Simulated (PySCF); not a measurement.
# CHF3, SMILES `FC(F)F`: electronic structure

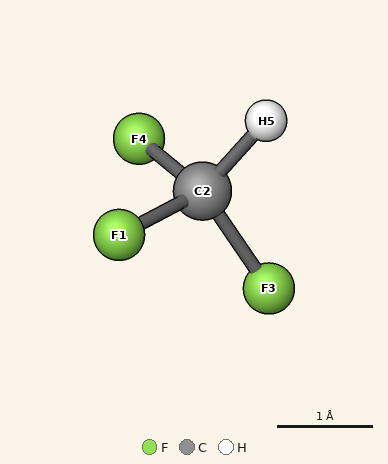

The molecule, with its atoms numbered as below. No frequency check shows the geometry to be a minimum.

Cartesian coordinates (Å):

```
F1       0.0107   -1.2435    0.1283
C2      -0.0001   -0.0000   -0.3371
F3      -1.0822    0.6125    0.1283
F4       1.0716    0.6310    0.1282
H5      -0.0008    0.0000   -1.4409
```

### 1. Bonding charge

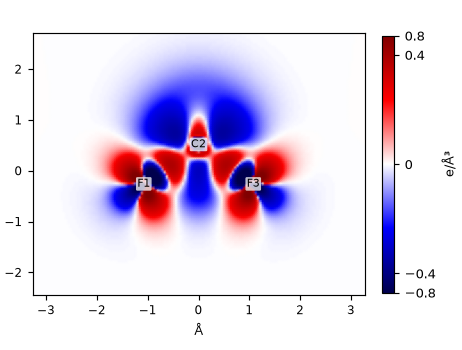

Deformation density (molecule less spherical, spin-averaged free atoms) in the plane of F1, C2 and F3; colour scale in e/Å³, logarithmic beyond ±0.1; red: gain, blue: loss.

Level of theory: B3LYP/def2-SVPD (PySCF), at a geometry from GFN2-xTB.

Q: Describe the bonding that the map shows.

A: C2–F3 and F1–C2: +0.14 e/Å³ at the bond critical point (bond length 1.33 Å). In all, 1.1 electrons gather in the regions of gain relative to the promolecule. A small or negative value marks a very polar bond, one between electron-rich atoms, whose free-atom densities already overlap strongly, a long bond to a heavier atom, or a closed-shell contact such as a hydrogen bond.

Q: Where do the Hirshfeld charges lie?

A: The highest Hirshfeld charge is on C2 (+0.24 e), the lowest on F1, F3 and F4 (−0.10 e).

### 2. Local ionisation energy

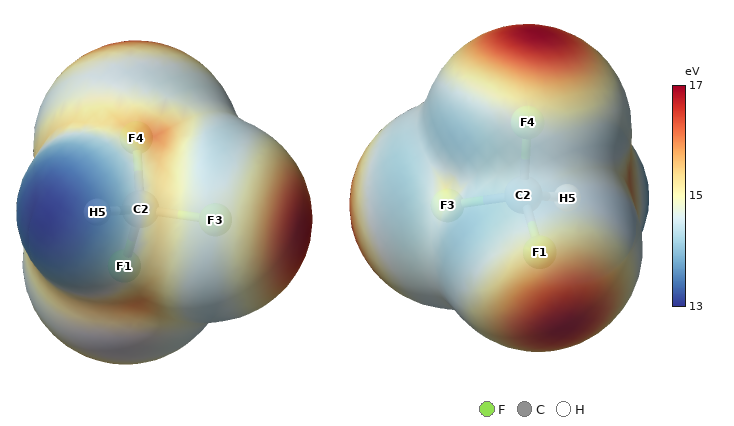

Average local ionisation energy on the surface of electron density 0.001 a.u. (back view left, front view right).

Q: Where are the most loosely bound electrons on this surface?

A: The lowest value is 13.1 eV, 1.3 Å from H5. Further minima include 14.1 eV, 1.7 Å from F1, and at like points elsewhere. For comparison, the highest occupied orbital lies at −11.3 eV.

Q: What volume does the surface enclose, and what is the dipole moment?

A: About 57 Å³; the dipole moment is 1.6 D.

### 3. In an electric field

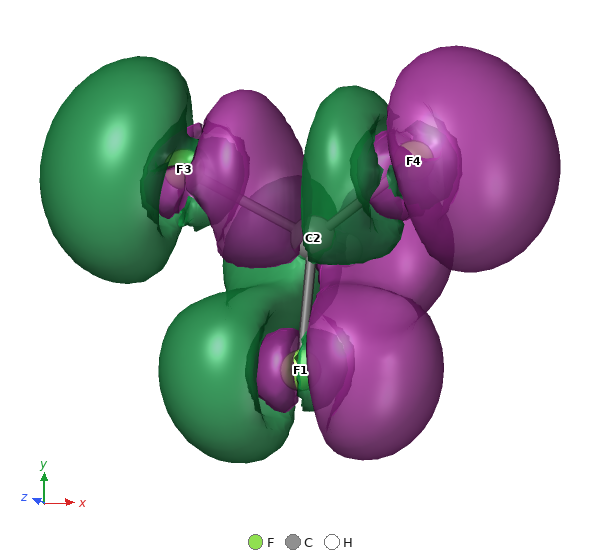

Change of the electron density in a uniform field of 0.21 V/Å, surfaces at ±0.0008 e/Å³ (green: gain, purple: loss).

PySCF calculation, B3LYP/def2-SVPD, gas phase; geometry: GFN2-xTB.

Q: Along which Cartesian direction does the field point?

A: Along +x: electrons gather on the −x side, against the field.

Q: What dipole is induced, and what polarisability does it imply?

A: The induced dipole is 0.19 D (along the field); α along this axis, from the fields in both directions, is 19 bohr³ (2.8 Å³).

Q: Which atoms gain and lose the most charge?

A: Electrons gather most on F3 (Hirshfeld charge changes by −0.008 e) and leave F4 most (+0.008 e); 0.022 electrons are displaced in all.

### 4. Removing or adding an electron

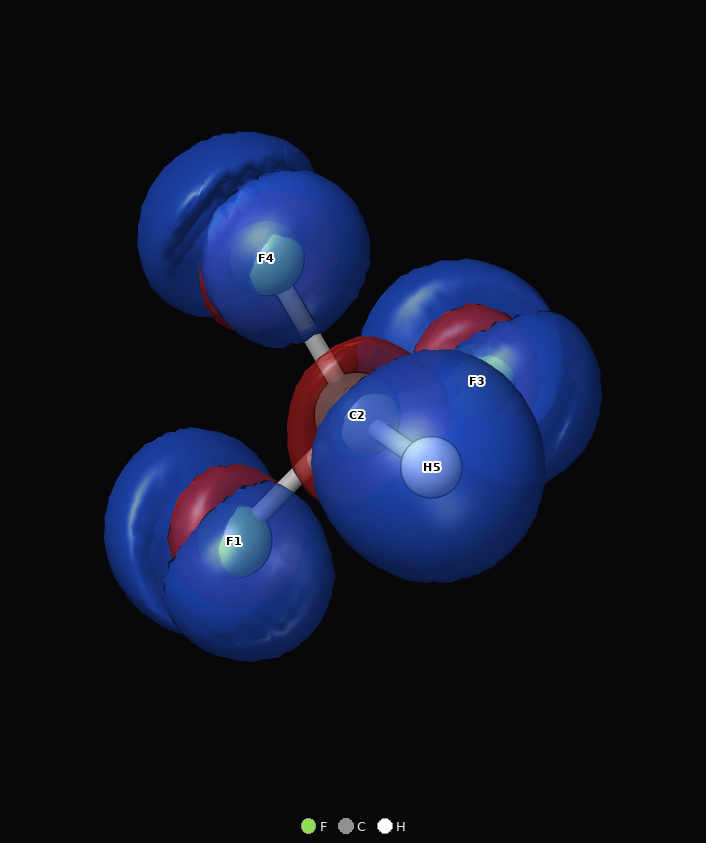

Fukui function f⁻ = ρ(N) − ρ(N−1) at fixed geometry, surfaces at ±0.03 e/Å³ (blue positive, red negative).

Method: B3LYP/def2-SVPD; geometry: GFN2-xTB; program: PySCF.

Q: Which atoms respond most to the removal of an electron?

A: f⁻ (Hirshfeld-condensed) is largest on F1, F3 and F4 (0.22 each), H5 (0.19) and C2 (0.14); the vertical ionisation energy is 14.48 eV. Condensed values hint at sites of electrophilic attack but needn't mark the atom that reacts. Shares this close don't rank the sites. Orbital relaxation makes it negative in places (0.12 e in all).

The PySCF runs shown took 3.4 s, 6.6 s and 39 s on 1 thread of Intel(R) Xeon(R) 6975P-C (Granite Rapids), with other jobs on the host.
